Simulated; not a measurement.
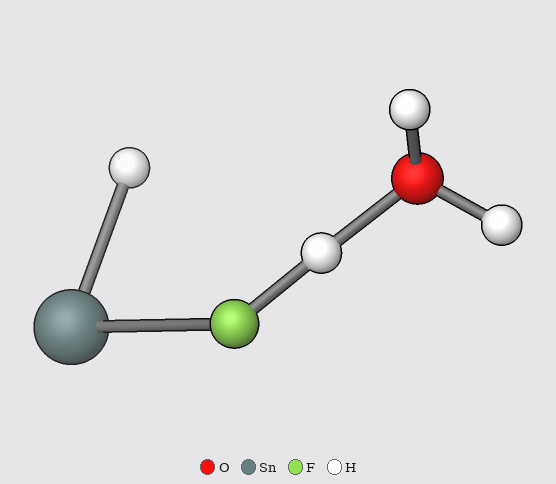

The species has charge +1 and is a spin singlet. The computed structure is the end point of a PBE-D4/def2-SVP optimisation. No frequency run is at hand to confirm it as a minimum. Method: RKS PBE-D4/def2-SVP, core potentials on Sn.

Computed properties:

The species is FH₄OSn⁺.
- dispersion correction: −6.7 kJ/mol

The run behind this (7 atoms in its input) took 54 s on 2 threads of Arm Neoverse V1. The host was shared, so the time is rough. The program was a development build.
